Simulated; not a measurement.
## Electronic structure of CH8BCl2NSi in real space

Input

```
crystal:
  periodic: [false, false, false]
  atoms:
    - {symbol: C, position_ang: [-1.148480, -1.581348, 0.852177]}
    - {symbol: B, position_ang: [-0.678554, -0.095713, 0.560174]}
    - {symbol: Cl, position_ang: [0.248122, 0.670481, 1.986821]}
    - {symbol: Cl, position_ang: [-2.046503, 1.003645, -0.039567]}
    - {symbol: N, position_ang: [0.405573, -0.070418, -0.649422]}
    - {symbol: Si, position_ang: [1.337415, 1.495685, -0.804946]}
    - {symbol: H, position_ang: [-0.317226, -2.222723, 1.165018]}
    - {symbol: H, position_ang: [-1.626917, -2.038331, -0.020674]}
    - {symbol: H, position_ang: [-1.882130, -1.591223, 1.660759]}
    - {symbol: H, position_ang: [1.056384, -0.838148, -0.489984]}
    - {symbol: H, position_ang: [-0.096567, -0.283432, -1.509338]}
    - {symbol: H, position_ang: [2.588409, 1.324106, -0.042389]}
    - {symbol: H, position_ang: [1.647521, 1.572150, -2.256054]}
    - {symbol: H, position_ang: [0.500252, 2.626066, -0.383875]}
basis:
  gaussian: {orbitals: def2-TZVPP}
hamiltonian: {xc: pbe0, dispersion: d4}
output: {orbitals: {seedname: orbitals}}
```

Command:

```sh
dft run in.yaml --threads 4 --pin off --events-out ev --progress --plain --max-ram 11315MiB
```

Geometry: PBE0-D4/def2-TZVP.

Computed with an electronic-structure code, RKS PBE0-D4/def2-TZVPP.

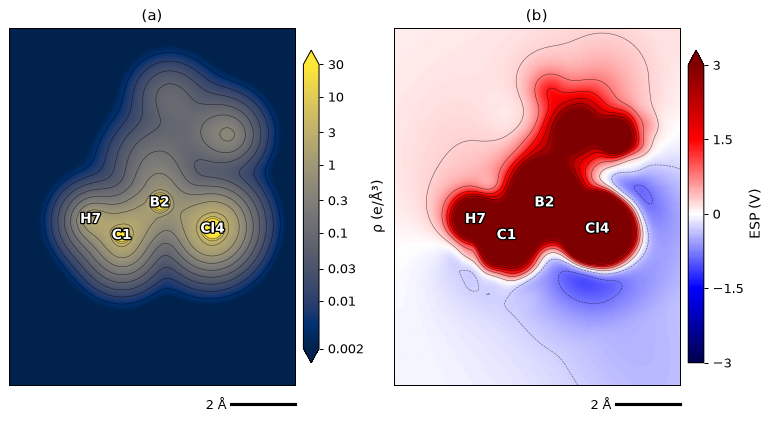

Figure 1. (a) electron density; (b) molecular electrostatic potential on the plane of atoms C1, B2 and Cl4.

Question: Read the bonding off the picture.

Answer: The section cuts through C, B, Cl and H sites.
C–B (1.59 Å): ρ at the midpoint is about 1.4 e/Å³.
B–Cl (1.85 Å): ρ at the midpoint is about 1.1 e/Å³.
C–H (1.10 Å): ρ is about 1.9 e/Å³ halfway.
In this plane, outside the dense part of the molecule, the potential is most negative (−1.1 V) near Cl4.

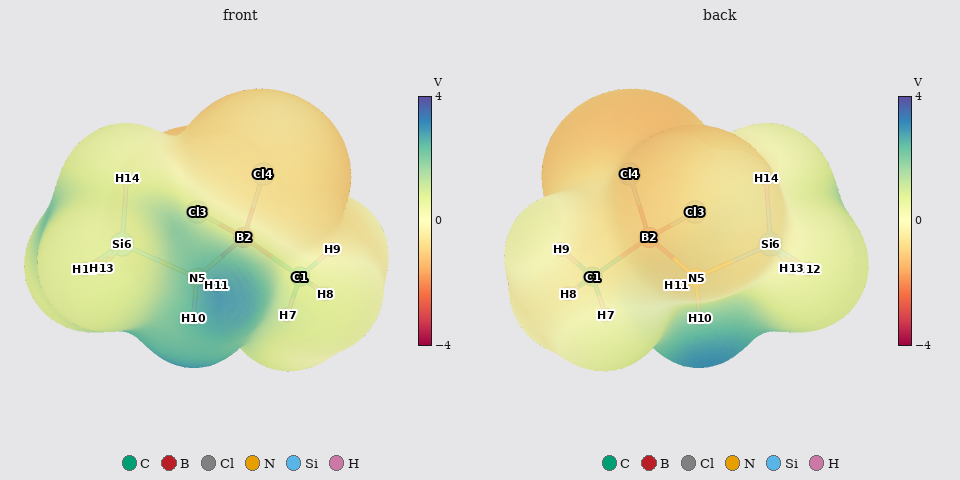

Figure 2. The electrostatic potential painted on the density surface at 0.002 e/bohr³, seen from the front and from behind; the colour scale runs from red (negative) to blue (positive).

Question: Describe the electrostatic potential map.

Answer: The most negative region (about −1.3 V, or −30 kcal/mol for a unit charge) lies over Cl3 and Cl4, the most positive (about +3.0 V, or +69 kcal/mol for a unit charge) over H10 and H11.

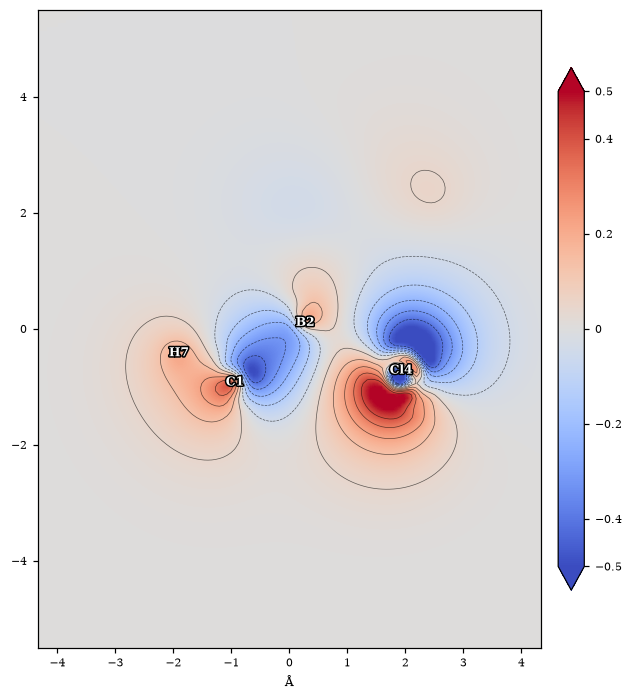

Figure 3. One frontier orbital on the plane of atoms B2, C1 and H7 (values in Å⁻³ᐟ²; the overall sign is arbitrary).

Question: Which orbital is it: HOMO or LUMO?

Answer: The HOMO, at −7.88 eV. By Hirshfeld shares it lies mainly on Cl4 (about 60 %), Cl3 (about 15 %), C1 (about 10 %) and B2 (about 5 %).
